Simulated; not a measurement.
# How well the gap of ZrSe2/ZrSe2 (1T multilayer) can be computed

The study climbs from cheap functionals to G0W0 on ZrSe2/ZrSe2 (1T multilayer) and then asks what each convergence step is worth.

Main program and level: unnamed code; density functionals, hybrids, G0W0, plane waves, PAW.

## (1) The starting structure

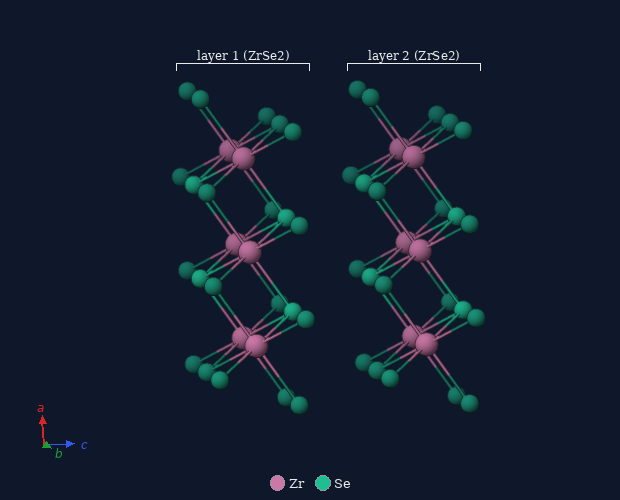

Start, viewed from the side, with the c axis across the page; zirconium pink, selenium teal. 2×1×1 cells are drawn. Some periodic images of atoms are drawn too.

The cell holds 6 atoms: 2 Zr and 4 Se. Its edges and angles: a = 3.790 Å, b = 3.790 Å, c = 46.000 Å, α = 90.0°, β = 90.0°, γ = 120.0°. Regions: layer 1 (ZrSe2), 3 atoms (1 Zr and 2 Se); layer 2 (ZrSe2), 3 atoms (1 Zr and 2 Se). Vacuum lies along c.

Coordinates:

```cif
data_structure
_symmetry_space_group_name_H-M 'P 1'
_symmetry_Int_Tables_number 1
_cell_length_a 3.7900
_cell_length_b 3.7900
_cell_length_c 46.0000
_cell_angle_alpha 90.000
_cell_angle_beta 90.000
_cell_angle_gamma 120.000
_cell_volume 572.23
loop_
_atom_site_label
_atom_site_type_symbol
_atom_site_fract_x
_atom_site_fract_y
_atom_site_fract_z
_atom_site_occupancy
Zr1 Zr 0.00000 0.00000 0.43196 1
Se2 Se 0.33333 0.66667 0.46630 1
Se3 Se 0.66667 0.33333 0.39761 1
Zr4 Zr 0.00000 0.00000 0.56804 1
Se5 Se 0.33333 0.66667 0.60239 1
Se6 Se 0.66667 0.33333 0.53370 1
```

The start is a generated structure, not a measured one. The Coulomb interaction is cut off across the vacuum.

## (2) Relaxing the structure

A relaxation at this level of theory: leftover forces would pass straight into the levels.

This step: DFT, LDA, plane waves, PAW; PAW set soft_1.

input.yaml reads:

```yaml
crystal:
  lattice:
    - [3.79, 0.0, 0.0]
    - [-1.895, 3.2822362803, 0.0]
    - [0.0, 0.0, 46.0]
  atoms:
    - { symbol: Zr, position: [0.0, 0.0, 0.4319565218] }
    - { symbol: Se, position: [0.3333333333, 0.6666666667, 0.4663043478] }
    - { symbol: Se, position: [0.6666666667, 0.3333333333, 0.3976086956] }
    - { symbol: Zr, position: [0.0, 0.0, 0.5680434782] }
    - { symbol: Se, position: [0.3333333333, 0.6666666667, 0.6023913044] }
    - { symbol: Se, position: [0.6666666667, 0.3333333333, 0.5336956522] }
  periodic: [true, true, false]
kpoints:
  mp_grid: { grid: [6, 6, 1] }
hamiltonian:
  xc: lda
  pseudopotentials: { kind: paw, paw: { folder: soft_1 }, xc_functional: pbe }
scf:
  occupations: { method: fermi_dirac, width: 0.02 }
relax:
  f_tol: 0.01
  max_steps: 100
  cell: {}
```

On the command line:

```bash
dft run input.yaml --threads 4 --pin off --max-ram 17510MiB --backend cpu --events-out ev --progress --plain --runs-dir out
```

Numbers of over 12 decimals in the logs are rounded to 6 here.

Output:

```text
Engine: dft, aarch64-unknown-linux-gnu
Pseudopotentials: kind: paw
Pseudopotential: Zr, paw, valence charge 12, recommended cutoff 420 eV (normal), soft_1/Zr.paw
Pseudopotential: Se, paw, valence charge 16, recommended cutoff 420 eV (normal), soft_1/Se.paw
Functional definition: SPW92
  exchange = slater_x
  correlation = pw_c
Crystal: 6 atoms, lattice volume = 572.225 Å³
Basis set: ecut = 420 eV, 11205 PW (Γ)
Bands: 53, of which v1, the nominal top of the filled ones, is band 44 counted from 1 (43 counted from 0)
Symmetry: 12 space group operations
Space group: P-3m1 (ITA 164), of the structure as read, at distance tolerance 8.3e-5 Å
k-points: 7 of 36
Non-local potential: Zr, projectors of the file, l = 0: 3, l = 1: 2, l = 2: 2, l = 3: 1
Non-local potential: Se, projectors of the file, l = 0: 2, l = 1: 2, l = 2: 3, l = 3: 1
PAW form: soft (Blöchl's): semilocal exchange-correlation on the pseudo side does not see the compensation charge
PAW frozen core: Zr, regenerated for the run's functional, and the local potential with it (the file was generated under x = pbe(κ = 0.804, μ = 0.219515), c = pbe(β = 0.066725))
PAW frozen core: Se, regenerated for the run's functional, and the local potential with it (the file was generated under x = pbe(κ = 0.804, μ = 0.219515), c = pbe(β = 0.066725))
PAW one-centre angular grid: Zr, 590 points (default); XC on 64 Gauss nodes
PAW one-centre angular grid: Se, 590 points (default); XC on 64 Gauss nodes
Initial density: superposition of atomic densities (neutral atoms: chi_scale 0, normalization atom)
Initial wavefunctions: pseudopotential atomic-orbital guess
Functional: x = slater, c = lda
SCF iter   1: F=—  HF=-29696.973099 eV  |F-HF|=—  |Δ(HF+E_count)|=         —  Δρ=2.02e-2  dr2=3.63e0  ethr=3.10e-3  ⟨swp⟩=15.0  Hψ=1898  notcnv=0
preconditioner: auto → Resta (q_TF=auto, 1.997 Å⁻¹)  ε∞=2.2  [insulator: Δε(μ)=1.027 eV  Ē_g=8.146 eV  σ=0.020 eV  W_gap=1.00  n_scr=82 (ndim 8)  ℏωp=8.8 eV  f_vac=0.714  D(μ)=0.00/eV (n_scr^D=0)  ε∞_Penn≈2.2  vacuum switching on, ρ_ref=4.8e-3 e/Å³]
SCF iter   2: F=—  HF=-29695.929832 eV  |F-HF|=—  |Δ(HF+E_count)|=    1.04e0  Δρ=8.05e-3  dr2=6.56e-1  ethr=3.10e-3  ⟨swp⟩=4.3  Hψ=788  notcnv=0  defer=21
SCF iter   3: F=—  HF=-29695.823367 eV  |F-HF|=—  |Δ(HF+E_count)|=   1.06e-1  Δρ=4.82e-3  dr2=2.16e-1  ethr=7.45e-4  ⟨swp⟩=3.4  Hψ=631  notcnv=0  defer=21
SCF iter   4: F=—  HF=-29695.784880 eV  |F-HF|=—  |Δ(HF+E_count)|=   3.85e-2  Δρ=1.63e-3  dr2=1.57e-2  ethr=2.46e-4  ⟨swp⟩=3.7  Hψ=616  notcnv=0  defer=21
SCF iter   5: F=—  HF=-29695.787924 eV  |F-HF|=—  |Δ(HF+E_count)|=   3.04e-3  Δρ=8.12e-4  dr2=4.17e-2  ethr=1.79e-5  ⟨swp⟩=3.4  Hψ=757  notcnv=0  defer=21
[...]
basis re-selected at this cell: Δ(F+E_penalty+E_count) = +5.851e-4 eV, ΔP = +0.001 N/m vs the last step (what re-selecting the basis moved, of the pressure what is left beyond the Pulay correction that the steps carried, after the strain that the cell walked since its last selection, with what the two solves' SCF thresholds leave and, on support functions, any second-order correction that the steps lacked; it is no measure of the basis error at this ecutwfc). The dense FFT grid was sized anew with the basis: this SCF ran on 25×25×320 points, the steps before it on 27×27×320, so part of this shift can come from that change (see relax.cell in the input reference). [rest of the remark cut]
SCF converged after 7 iterations
Free energy (F): -29695.903102 eV
Harris-Foulkes:  -29695.903102 eV  (|F-HF|=6.55e-11)
Internal energy: -29695.902690 eV  (E = F + TS)
E sigma→0 (E₀):  -29695.902896 eV
Entropy (-TS):   -0.000412 eV (-0.069 meV/atom)
Fermi energy:    -5.557857 eV
--- Per-component energies (eV) ---
  E_band       = -3071.563384
  E_kinetic    = 1081.037474
  E_local      = -464448.561292  (includes V_loc(G=0)·N_el)
  E_nonlocal   = -1247.692142
  E_hartree    = 231622.603767
  E_xc         = -648.817515
  E_vxc        = -730.547608  (∫ρ·V_xc dr)
  E_paw        = -13900.142566  (= ΣΔE_a)
  E_vpaw       = -971.007259  (= ΣTr[D̂ρ^β])
  E_aug_tail   = -0.001543  (compensation charges beyond the density's cutoff)
  E_ewald      = 217836.060887
  E_core_change = 9.610240  (= ΣΔE_core)
  E_smearing   = -0.000412  (= −TS)
  E_closure    = -0.000000  (closes the sum)
  Σ components = -29695.903102   (vs F -29695.903102, Δ=0.00e0)
--- Forces (eV/Å), atoms counted from 1 ---
  atom   1  Zr    -0.00000000     0.00000000     0.00058728
  atom   2  Se    -0.00000000     0.00000000     0.00022377
  atom   3  Se     0.00000000    -0.00000000     0.00080783
  atom   4  Zr     0.00000000    -0.00000000    -0.00058728
  atom   5  Se    -0.00000000     0.00000000    -0.00080783
  atom   6  Se    -0.00000000    -0.00000000    -0.00022377
  max |Σ_I F_I| component: 2.31e-18 eV/Å
--- 2D stress c σ (N/m, compression-positive) ---
        0.003687      -0.000000      -0.000000
       -0.000000       0.003687      -0.000000
       -0.000000      -0.000000       0.000000
  P = ½ c Tr σ = 0.0037 N/m
--- Relaxed structure (6 steps of the walk, 5 accepted, 1 SCFs on fresh bases) ---
  F+E_penalty+E_count = -29695.90310223 eV   max|allowed force component| = 8.078e-4 eV/Å   (the final SCF, on the basis selected at the relaxed cell)
  cell:  # Å, volume = 549.0987 Å³
    - [3.712624, 0, 0]
    - [-1.856312, 3.215227, 0]
    - [0, 0, 46.0]
  atoms:
    - { symbol: Zr, position: [0, 0, 0.435321] }
    - { symbol: Se, position: [0.333333, 0.666667, 0.469504] }
    - { symbol: Se, position: [0.666667, 0.333333, 0.401304] }
    - { symbol: Zr, position: [0, 0, 0.564679] }
    - { symbol: Se, position: [0.333333, 0.666667, 0.598696] }
    - { symbol: Se, position: [0.666667, 0.333333, 0.530496] }
```

The job ended after 20 s (4 threads of Arm Neoverse V2, shared host; peak memory 1.1 GiB).

The steps of the relaxation:

| step | energy less that of the first step (eV) | largest force component (eV/Å) | volume (Å³) |
| --- | --- | --- | --- |
| 1 | 0.0000 | 0.4961 | 572.23 |
| 2 | 0.0166 | 0.8776 | 547.40 |
| 3 | -0.1125 | 0.1269 | 548.83 |
| 4 | -0.1192 | 0.0114 | 549.39 |
| 5 | -0.1195 | 0.0227 | 549.14 |
| 6 | -0.1196 | 0.0009 | 549.10 |
| 7* | -0.1190 | 0.0008 | 549.10 |

Relaxation steps marked * repeat the geometry before them on a plane-wave basis chosen anew for their cell, so energy and pressure can jump there. Relaxation step 2 was tried and not accepted.

The run keeps the 12 symmetry operations that it works with, so distortions that break them were not tested.

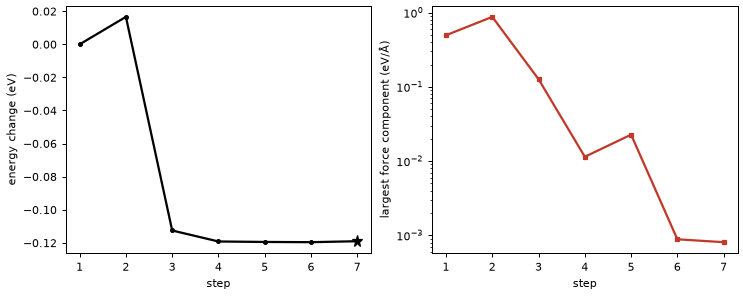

Energy and largest force along the relaxation. Stars mark steps on a basis chosen anew.

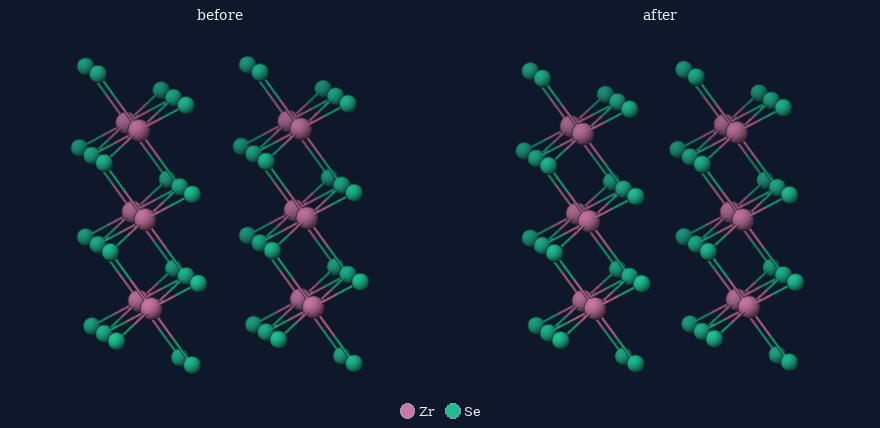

The structure before and after the relaxation, drawn at the same scale.

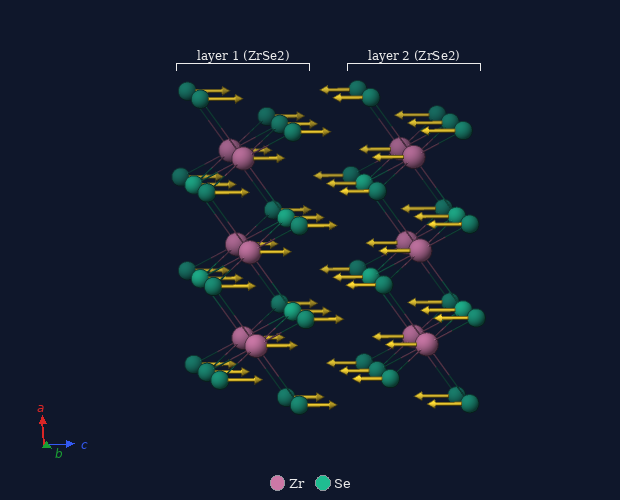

Displacements in the relaxation, exaggerated, measured against the changing cell; the longest in the cell stands for 0.17 Å. 2×1×1 cells are drawn. Some periodic images of atoms are drawn too.

| cell as run | before | after | change |
| --- | --- | --- | --- |
| a (Å) | 3.790 | 3.713 | -2.0 % |
| b (Å) | 3.790 | 3.713 | -2.0 % |

The atoms that moved most (Å, along periodic axes as changes of fractional coordinates times the final cell, across vacuum about the mean position):

| atom | dx | dy | dz | length |
| --- | --- | --- | --- | --- |
| Se3 | 0.000 | 0.000 | 0.170 | 0.170 |
| Se5 | 0.000 | 0.000 | -0.170 | 0.170 |
| Zr4 | 0.000 | 0.000 | -0.155 | 0.155 |
| Zr1 | 0.000 | 0.000 | 0.155 | 0.155 |
| Se2 | 0.000 | 0.000 | 0.147 | 0.147 |
| Se6 | 0.000 | 0.000 | -0.147 | 0.147 |

Final coordinates:

```xyz
6
Lattice="3.7126 0.0000 0.0000 -1.8563 3.2152 0.0000 0.0000 0.0000 46.0000" Properties=species:S:1:pos:R:3
Zr    0.0000    0.0000   20.0248
Se    0.0000    2.1435   21.5972
Se    1.8563    1.0717   18.4600
Zr    0.0000    0.0000   25.9752
Se    0.0000    2.1435   27.5400
Se    1.8563    1.0717   24.4028
```

## (3) LDA bands

Levels along a band path, at the cheap level, show where the edges lie and whether the meshes to come will hold them.

The cell differs from the one that the last finished run ended in (c 46.000 → 41.400 Å).

input.yaml reads:

```yaml
crystal:
  lattice:
    - [3.7126241146, 0.0, 0.0]
    - [-1.8563120573, 3.2152267979, 0.0]
    - [0.0, 0.0, 41.4]
  atoms:
    - { symbol: Zr, position: [0.0, 0.0, 0.4281342289] }
    - { symbol: Se, position: [0.3333333333, 0.6666666667, 0.4661160946] }
    - { symbol: Se, position: [0.6666666667, 0.3333333333, 0.39033827] }
    - { symbol: Zr, position: [0.0, 0.0, 0.5718657711] }
    - { symbol: Se, position: [0.3333333333, 0.6666666667, 0.60966173] }
    - { symbol: Se, position: [0.6666666667, 0.3333333333, 0.5338839054] }
  periodic: [true, true, false]
kpoints:
  mp_grid: { grid: [6, 6, 1] }
  band_path:
    path:
      - [0, 0, 0]
      - [0.5, 0, 0]
      - [0.3333333333333, 0.3333333333333, 0]
      - [0, 0, 0]
    npoints: 10
hamiltonian:
  xc: lda
  pseudopotentials: { kind: paw, paw: { folder: soft_1 }, xc_functional: pbe }
scf:
  occupations: { method: fermi_dirac, width: 0.02 }
  n_extra_bands: 6
output:
  eigenvalues: true
  forces: true
  stress: true
  write_density: true
  write_potential: true
  elf: true
  volumetric_format: npy
```

Output:

```text
[...]
Crystal: 6 atoms, lattice volume = 494.189 Å³
Basis set: ecut = 420 eV, 9715 PW (Γ)
Bands: 50, of which v1, the nominal top of the filled ones, is band 44 counted from 1 (43 counted from 0)
Symmetry: 12 space group operations
[...]
k-points: 7 of 36
[...]
SCF iter   1: F=—  HF=-29697.035562 eV  |F-HF|=—  |Δ(HF+E_count)|=         —  Δρ=2.10e-2  dr2=3.25e0  ethr=3.10e-3  ⟨swp⟩=10.7  Hψ=1668  notcnv=0
[...]
SCF iter   9: F=-29695.903107 eV  HF=-29695.903107 eV  |F-HF|=4.81e-9  |Δ(HF+E_count)|=   2.48e-7  Δρ=2.79e-6  dr2=2.67e-8  ethr=1.14e-10  ⟨swp⟩=23.7  Hψ=3532  notcnv=0
SCF 1 converged in 9 iterations: F = -29695.903107 eV  dr2 = 2.67e-8
[...]
NSCF: frozen V_eff on 31 k-points
WARN: The output density's exchange-correlation potential varies sharply where the density is thin. Do not read a vacuum level from v_tot or v_xc, or from such a field of the output density. On a cell that repeats whose density bears no net charge and no dipole along the vacuum's axis use v_es (v_loc + v_h of the components); under efield.dipole_correction with no amplitude use v_es + v_field, which holds any externa [...]
SCF converged after 9 iterations
Free energy (F): -29695.903107 eV
[...]
Internal energy: -29695.902695 eV  (E = F + TS)
E sigma→0 (E₀):  -29695.902901 eV
Entropy (-TS):   -0.000412 eV (-0.069 meV/atom)
Fermi energy:    -5.557883 eV
[...]
--- Forces (eV/Å), atoms counted from 1 ---
  atom   1  Zr     0.00000000    -0.00000000     0.00063157
  atom   2  Se    -0.00000000    -0.00000000     0.00017966
  atom   3  Se     0.00000000     0.00000000     0.00080723
  atom   4  Zr     0.00000000     0.00000000    -0.00063157
  atom   5  Se     0.00000000    -0.00000000    -0.00080723
  atom   6  Se    -0.00000000     0.00000000    -0.00017966
  max |Σ_I F_I| component: 2.31e-18 eV/Å
--- 2D stress c σ (N/m, compression-positive) ---
        0.003413       0.000000       0.000000
       -0.000000       0.003413       0.000000
        0.000000       0.000000       0.000000
  P = ½ c Tr σ = 0.0034 N/m
--- Band table (eV; the first three rows and the last of 7) ---
  k-point 0: bands = [... 40 lower, -5.7857, -5.7857, -5.6382, -5.6382, -4.6838, -4.6838, -4.6609, -4.6609, ... 2 higher]
  k-point 1: bands = [... 40 lower, -6.7754, -6.5328, -6.3602, -6.1217, -4.7423, -4.7242, -3.8699, -3.8406, ... 2 higher]
  k-point 2: bands = [... 40 lower, -7.3197, -6.9497, -6.7318, -6.6588, -5.2661, -5.1549, -3.2712, -3.1990, ... 2 higher]
  k-point 6: bands = [... 40 lower, -8.0489, -7.8456, -7.8456, -7.5999, -3.8716, -3.8363, -3.4482, -3.4482, ... 2 higher]
```

Run time: 7.1 s. Hardware: 4 threads; peak memory 1 GiB; 27 s of CPU time.

Numbers from this step:

```
filled bands                    : 44
gap                             : 0.1689 eV
valence top at                  : Γ
conduction bottom at            : M
least direct gap                : 0.9544 eV
cell height                     : 41.4 Å
thickness between outer atoms   : 9.080 Å
ionisation potential (top face) : 5.638 eV
electron affinity (top face)    : 5.469 eV
```

The gap is indirect, with the least direct gap 0.79 eV higher.

The electronic bands at the labelled points (eV, zero at the top of the highest nominally filled band):

| point | band 41 | band 42 | band 43 | band 44 | band 45 | band 46 | band 47 | band 48 |
| --- | --- | --- | --- | --- | --- | --- | --- | --- |
| Γ | -0.15 | -0.15 | 0.00 | 0.00 | 0.95 | 0.95 | 0.98 | 0.98 |
| M | -2.06 | -1.30 | -1.29 | -1.03 | 0.17 | 0.30 | 2.61 | 2.62 |
| K | -2.41 | -2.21 | -2.21 | -1.96 | 1.77 | 1.80 | 2.19 | 2.19 |
| Γ | -0.15 | -0.15 | 0.00 | 0.00 | 0.95 | 0.95 | 0.98 | 0.98 |

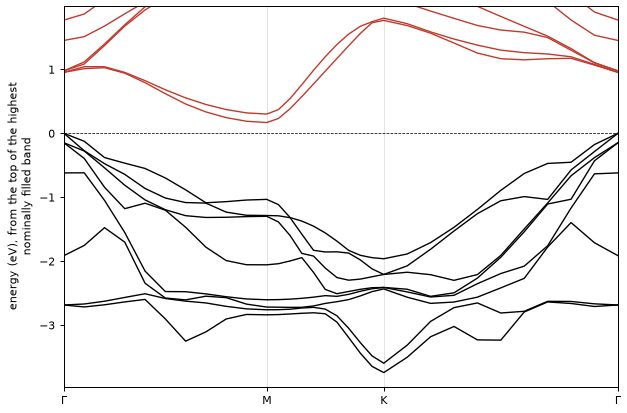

Electronic bands along the path; lines of filled and empty bands in two colours.

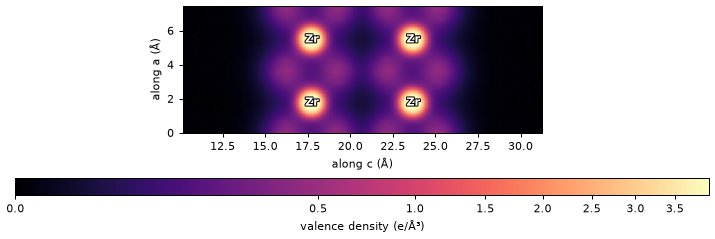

Valence density in the ca plane at fractional y = 0.000, with atoms of Zr within 0.2 Å of it. It is the smooth field of the valence electrons, not physical close to the nuclei. The map starts off the cell's origin, so that atoms lie inside it. The colour scale is stretched toward low values. The far vacuum is left out of the map.

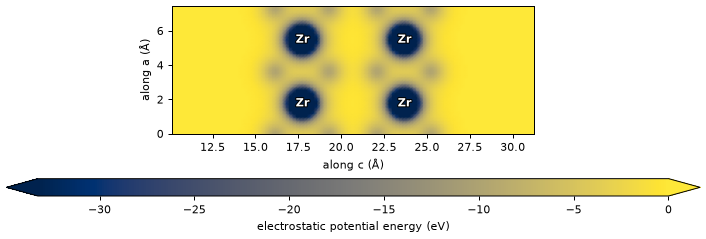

Electrostatic potential energy in the ca plane at fractional y = 0.000, with atoms of Zr within 0.2 Å of it. With pseudopotentials it is smooth inside the atoms' cores, unlike the true potential. The map starts off the cell's origin, so that atoms lie inside it. The far vacuum is left out of the map.

## (4) LDA+SOC

Spin-orbit coupling can split or shift the edges; a non-collinear run measures by how much.

This step: DFT, LDA with spin-orbit coupling, plane waves, PAW; PAW set soft_1.

Changes to input.yaml since step 3:

```diff
@@ -16,14 +16,13 @@
   band_path:
-    path:
-      - [0, 0, 0]
-      - [0.5, 0, 0]
-      - [0.3333333333333, 0.3333333333333, 0]
-      - [0, 0, 0]
-    npoints: 10
+    path: [[0.0, 0.0, 0.0], [0.5, 0.0, 0.0], [0.3333333333, 0.3333333333, 0.0]]
+    npoints: 1
 hamiltonian:
   xc: lda
-  pseudopotentials: { kind: paw, paw: { folder: soft_1 }, xc_functional: pbe }
+  pseudopotentials: { kind: paw_fr, paw: { folder: soft_1 }, xc_functional: pbe }
 scf:
   occupations: { method: fermi_dirac, width: 0.02 }
-  n_extra_bands: 6
+  n_extra_bands: 12
+magnetization:
+  noncollinear: true
+  spin_orbit: true
 output:
@@ -32,5 +31 @@
   stress: true
-  write_density: true
-  write_potential: true
-  elf: true
-  volumetric_format: npy
```

Output:

```text
[...]
non-collinear run that drives no moment, with spin-orbit: no starting moment large enough to seed its density (crystal.atoms[].spin), no starting occupations that ask for one, no magnetisation constraint and no magnetic field, so the semilocal B_xc is pinned to zero
Crystal: 6 atoms, lattice volume = 494.189 Å³
Basis set: ecut = 420 eV, 9715 PW (Γ)
[...]
k-point 1: bands = [... 84 lower, -6.3889, -6.3889, -6.0770, -6.0770, -4.7366, -4.7366, -4.7192, -4.7192, ... 8 higher]
  k-point 2: bands = [... 84 lower, -6.8287, -6.8287, -6.5674, -6.5674, -5.2603, -5.2603, -5.1502, -5.1502, ... 8 higher]
  k-point 6: bands = [... 84 lower, -7.8165, -7.8165, -7.5977, -7.5977, -3.8650, -3.8650, -3.8303, -3.8303, ... 8 higher]
[key lines of the parts left out:]
SCF converged after 11 iterations
Magnetization: |M| = 0.0000 μB,  M = (+0.0000, +0.0000, +0.0000) μB
Free energy (F): -29698.169716 eV
Fermi energy:    -5.490290 eV
P = ½ c Tr σ = -0.2077 N/m
```

Wall time 33 s (4 threads); peak memory 2.9 GiB; 2.2 min of CPU time.

This step gave:

| Property | Result |
| --- | --- |
| gap | 0.01563 eV |
| valence top at | Γ |
| conduction bottom at | M |
| least direct gap | 0.7985 eV |
| ionisation potential (top face) | 5.479 eV |
| electron affinity (top face) | 5.464 eV |

The gap by band count is 0.02 eV. The coupling has all but closed it or inverted the bands, so the difference from LDA may be no measure of the shift.

(Continued in part 2 of 2.)

[Paths, hosts, dates, memory and timing lines, banners, echoed tables and standing remarks are left out of the program output.]

[Logs are printed without paths, hosts, clocks, repeated set-up lines and the standing remarks that a program may print on its own settings, such as how far it seeks lower states.]

[Runs of the session that timed out or met a known fault of the program may be left out.]

[Cells called generated may have been cut or substituted from an entry of the Crystallography Open Database or the Materials Project.]

[Hosts, paths, dates, database ids (printed as entryN), source tags and the programs' standing remarks are cut or masked in the printed files.]
